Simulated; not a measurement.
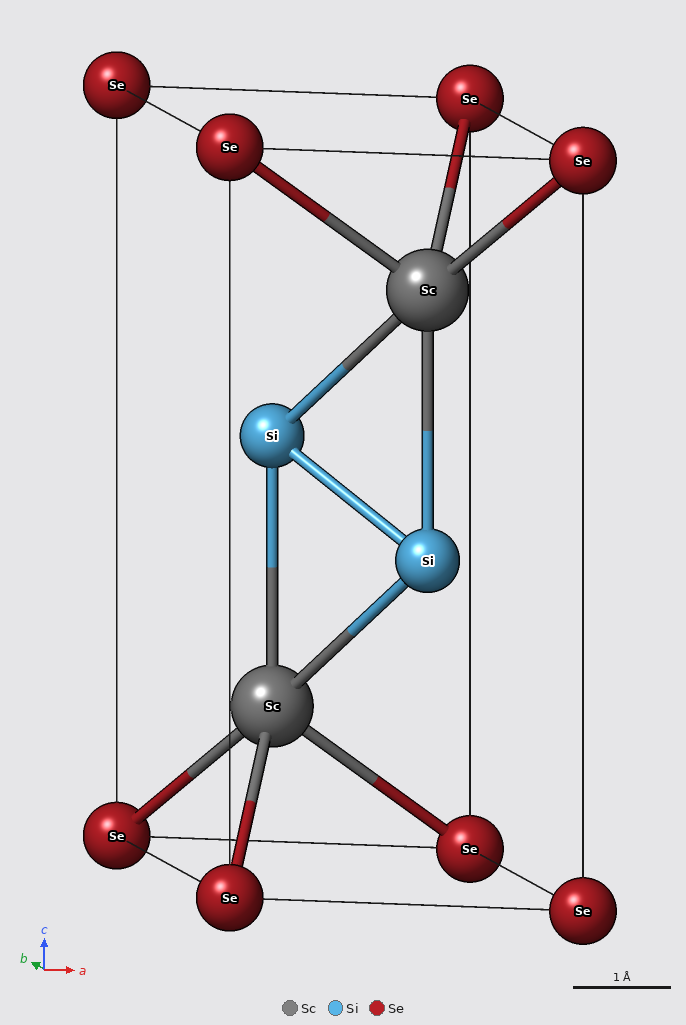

Ball-and-stick drawing of the structure, looking slightly off an axis. The conventional unit cell is drawn as a box.

Sc₂Si₂Se, space group P-3m1 (No. 164), a = 3.740 Å, b = 3.740 Å, c = 7.911 Å, α = 90.00°, β = 90.00°, γ = 120.00°. The model was built from a structure type filled with these elements by a generator (whether the compound takes this form wasn't checked). Earlier steps of the study may have refined or changed the cell and positions. An electronic-structure calculation with the program was run on it.

This one geometry was computed with an electronic-structure code (DFT, plane waves, PAW) at three levels of theory: LDA, r2SCAN and PBE.

Which level gives the highest pressure at this volume, and what does that say about its equilibrium volume?

Highest: PBE (0.0 GPa), which points to the largest equilibrium volume. Lowest, with the smallest volume: LDA (-5.6 GPa). Levels within 0.5 GPa of each other can't be told apart.

How does the band gap change with the level of theory?

All levels give a metal.

Collect the results in a table.

| level | cutoff (eV) | k-mesh of the run's cell | gap (eV) | pressure (GPa) |
| --- | --- | --- | --- | --- |
| LDA | 420 | 12×12×6 | metal | -5.6 |
| r2SCAN | 500 | 12×12×6 | metal | -0.6 |
| PBE | 420 | 12×12×6 | metal | 0.0 |

Gaps are taken on the k-mesh, the band path or extra points of each run.

Wall time of the runs with 5 atoms in the input: LDA single point, 1.9 min; PBE single point, 1.9 min; r2SCAN single point, 2.6 min. They ran on one thread of Arm Neoverse V1. Launch command: `dft run input.yaml --threads 1 --pin off --max-ram 2560MiB --backend cpu --events-out ev --progress --plain --runs-dir out`. This isn't a like-for-like benchmark. The hosts were shared with other jobs. The program was a development build.
